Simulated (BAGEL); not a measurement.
**C2H3BClF (SMILES FB/C=C\Cl): PBE0/6-31G(d) (density fitting with qzvpp-jkfit, spherical functions)**

Aim: the energy change on altering one bond length of C2H3BClF at PBE0/6-31G* (density fitting with qzvpp-jkfit, spherical functions), from 2 runs. 

Program for the calculation: BAGEL 1.2.2.

30 further runs of the same task are left out: 30 set aside as unsound or not needed.

**1. The structure to begin with**

C2H3BClF has 8 atoms, charge 0, and is taken as a singlet. SMILES: `FB/C=C\Cl`. The coordinates come from a GFN2-xTB relaxation. This is one conformer, not always the lowest.

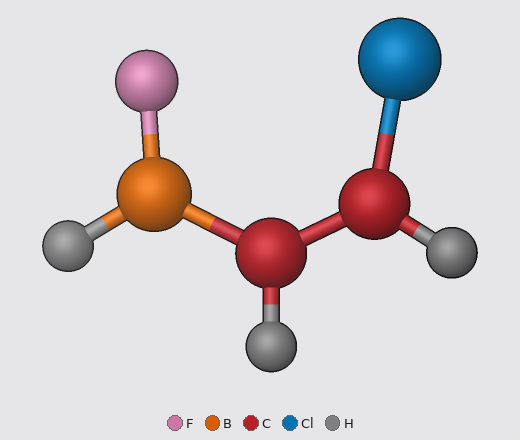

The structure, seen from a chosen angle (fluorine pink, boron orange, carbon red, chlorine blue, hydrogen grey).

**2. The energy at PBE0/6-31G(d) (density fitting with qzvpp-jkfit, spherical functions)**

File job.json:

```json
{ "bagel" : [

{
  "title" : "molecule",
  "basis" : "6-31gs.json",
  "df_basis" : "qzvpp-jkfit",
  "angstrom" : "true",
  "geometry" : [
    { "atom" : "F", "xyz" : [      -1.338680,       1.388340,       0.634130 ] },
    { "atom" : "B", "xyz" : [      -0.771580,       0.278440,       1.057900 ] },
    { "atom" : "C", "xyz" : [       0.258870,      -0.476180,       0.178330 ] },
    { "atom" : "C", "xyz" : [       0.680350,      -0.160500,      -1.051190 ] },
    { "atom" : "Cl", "xyz" : [       0.150760,       1.191890,      -1.944190 ] },
    { "atom" : "H", "xyz" : [      -1.089120,      -0.094230,       2.124940 ] },
    { "atom" : "H", "xyz" : [       0.702360,      -1.373690,       0.591040 ] },
    { "atom" : "H", "xyz" : [       1.407050,      -0.754060,      -1.590970 ] }
  ]
},

{
  "title" : "ks",
  "xc_func" : "pbe0"
},

{
  "title" : "print",
  "file" : "orbitals.molden",
  "orbitals" : "true"
}

]}
```

The basis set 6-31G* is read from a file made from the Basis Set Exchange's data (not shown).

The run is started by

```
BAGEL_NUM_THREADS=1 BAGEL job.json > job.out
```

Log:

```text
* using 1 threads per process

  ===============================================================
  ===============================================================

  *** Geometry ***

  { "atom" : "F", "xyz" : [     -2.529739,      2.623582,      1.198332 ] },
  { "atom" : "B", "xyz" : [     -1.458075,      0.526175,      1.999141 ] },
  { "atom" : "C", "xyz" : [      0.489193,     -0.899850,      0.336995 ] },
  { "atom" : "C", "xyz" : [      1.285675,     -0.303301,     -1.986461 ] },
  { "atom" : "Cl", "xyz" : [      0.284895,      2.252346,     -3.673987 ] },
  { "atom" : "H", "xyz" : [     -2.058139,     -0.178069,      4.015555 ] },
  { "atom" : "H", "xyz" : [      1.327268,     -2.595898,      1.116904 ] },
  { "atom" : "H", "xyz" : [      2.658939,     -1.424967,     -3.006498 ] },

  Number of auxiliary basis functions:      484

  Since a DF basis is specified, we compute 2- and 3-index integrals:
    o Being stored without compression. Storage requirement is 0.025 GB

  Number of basis functions:       80
  Number of electrons      :       46

    * METHOD: MOLECULE                             0.24

  *** Kohn-Sham DFT ***

    * Removing 15052 points whose weight is below 1.00e-10
    * Grid points: 104196

  === Nuclear Repulsion ===
   190.9317196402

       - DIIS with orbital gradients will be used.

  === KS iteration (pbe0 / 6-31gs.json) ===
      0       -610.86146348          0.15755141           0.31
      1       -594.18496914          0.22996958           0.30
      2       -602.96442749          0.13332983           0.30
      3       -642.73969197          0.13148421           0.30
      4       -652.50562004          0.08081320           0.30
      5       -661.91154314          0.03772174           0.30
      6       -657.47213742          0.06605341           0.30
      7       -658.20844309          0.06165073           0.30
      8       -662.03189695          0.03126374           0.29
      9       -662.50839022          0.00750695           0.30
     10       -662.52851099          0.00343041           0.30
     11       -662.53328517          0.00084875           0.30
     12       -662.53362305          0.00011687           0.31
     13       -662.53362916          0.00004324           0.31
     14       -662.53363000          0.00001005           0.31
     15       -662.53363005          0.00000508           0.31
     16       -662.53363005          0.00000389           0.30
     17       -662.53363006          0.00000060           0.30
     18       -662.53363006          0.00000023           0.30
     19       -662.53363006          0.00000008           0.30
     20       -662.53363006          0.00000002           0.30
     21       -662.53363006          0.00000001           0.30
    * SCF iteration converged.

    * Permanent dipole moment:
           (   -0.476057,     0.643313,     0.008944) a.u.

    * METHOD: KS                                   7.15

    * METHOD: PRINT                                0.02

  ===============================================================
```

Run time: 7.8 s. Hardware: 1 thread of Arm Neoverse V1, shared host; peak memory 0.41 GiB.

**3. The distorted shape**

File calc.json:

```json
{ "bagel" : [

{
  "title" : "molecule",
  "basis" : "6-31gs.json",
  "df_basis" : "qzvpp-jkfit",
  "angstrom" : true,
  "geometry" : [
    { "atom" : "F", "xyz" : [   -1.179912,    1.574672,    0.100618 ] },
    { "atom" : "B", "xyz" : [   -0.612812,    0.464772,    0.524388 ] },
    { "atom" : "C", "xyz" : [    0.417638,   -0.289848,   -0.355182 ] },
    { "atom" : "C", "xyz" : [    0.839118,    0.025832,   -1.584702 ] },
    { "atom" : "Cl", "xyz" : [    0.309528,    1.378222,   -2.477702 ] },
    { "atom" : "H", "xyz" : [   -1.089120,   -0.094230,    2.124940 ] },
    { "atom" : "H", "xyz" : [    0.861128,   -1.187358,    0.057528 ] },
    { "atom" : "H", "xyz" : [    1.565818,   -0.567728,   -2.124482 ] }
  ]
},
{ "title" : "ks", "xc_func" : "pbe0", "charge" : 0 },
{ "title" : "print", "file" : "orbitals.molden", "orbitals" : true }

]}
```

The basis set 6-31G* is read from a file made from the Basis Set Exchange's data (not shown).

The run is started by

```
BAGEL_NUM_THREADS=1 BAGEL calc.json > calc.out
```

Log:

```text
* using 1 threads per process

  ===============================================================
  ===============================================================

  *** Geometry ***

  { "atom" : "F", "xyz" : [     -2.229711,      2.975699,      0.190140 ] },
  { "atom" : "B", "xyz" : [     -1.158047,      0.878292,      0.990950 ] },
  { "atom" : "C", "xyz" : [      0.789221,     -0.547733,     -0.671197 ] },
  { "atom" : "C", "xyz" : [      1.585703,      0.048815,     -2.994653 ] },
  { "atom" : "Cl", "xyz" : [      0.584923,      2.604462,     -4.682178 ] },
  { "atom" : "H", "xyz" : [     -2.058139,     -0.178069,      4.015555 ] },
  { "atom" : "H", "xyz" : [      1.627296,     -2.243781,      0.108712 ] },
  { "atom" : "H", "xyz" : [      2.958967,     -1.072850,     -4.014689 ] },

  Number of auxiliary basis functions:      484

  Since a DF basis is specified, we compute 2- and 3-index integrals:
    o Being stored without compression. Storage requirement is 0.025 GB

  Number of basis functions:       80
  Number of electrons      :       46

    * METHOD: MOLECULE                             0.24

  *** Kohn-Sham DFT ***

    * Removing 14503 points whose weight is below 1.00e-10
    * Grid points: 104745

  === Nuclear Repulsion ===
   189.1277282605

       - DIIS with orbital gradients will be used.

  === KS iteration (pbe0 / 6-31gs.json) ===
      0       -611.19237152          0.15814118           0.33
      1       -594.91963532          0.23059795           0.31
      2       -603.29821114          0.13312372           0.31
      3       -643.32875822          0.12954759           0.31
      4       -651.87900649          0.08215771           0.31
      5       -661.43738386          0.04626394           0.31
      6       -657.17809110          0.06380357           0.31
      7       -661.15191858          0.04086981           0.31
      8       -661.71435321          0.03494419           0.31
      9       -662.46586903          0.00350532           0.32
     10       -662.46663464          0.00345649           0.31
     11       -662.47157216          0.00098415           0.31
     12       -662.47204169          0.00013497           0.31
     13       -662.47205309          0.00003001           0.30
     14       -662.47205389          0.00000732           0.31
     15       -662.47205393          0.00000263           0.31
     16       -662.47205394          0.00000156           0.31
     17       -662.47205394          0.00000038           0.31
     18       -662.47205394          0.00000012           0.31
     19       -662.47205394          0.00000003           0.31
     20       -662.47205394          0.00000002           0.31
     21       -662.47205394          0.00000001           0.31
    * SCF iteration converged.

    * Permanent dipole moment:
           (   -0.624493,     0.515599,     0.448770) a.u.

    * METHOD: KS                                   7.32

    * METHOD: PRINT                                0.02

  ===============================================================
```

Run time: 7.8 s. Hardware: 1 thread of Arm Neoverse V1, shared host; peak memory 0.41 GiB.

**4. Results**

At PBE0/6-31G* (density fitting with qzvpp-jkfit, spherical functions):

| quantity | value |
| --- | --- |
| first shape: total energy | -662.53363 Eh |
| first shape: dipole moment | 2.03 D |
| first shape: HOMO energy | -7.77 eV |
| first shape: LUMO energy | -1.67 eV |
| first shape: HOMO–LUMO gap | 6.10 eV |
| distorted shape: total energy | -662.47205 Eh |
| distorted shape: dipole moment | 2.35 D |
| distorted shape: HOMO energy | -7.87 eV |
| distorted shape: LUMO energy | -1.97 eV |
| distorted shape: HOMO–LUMO gap | 5.90 eV |
| energy change with the B2–H6 bond stretched from 1.174 to 1.761 Å | 1.676 eV |

What this shows: With the B2–H6 bond stretched from 1.174 to 1.761 Å the energy rises by 1.68 eV (39 kcal/mol). The first shape isn't relaxed at this level, so the change isn't measured from a minimum.
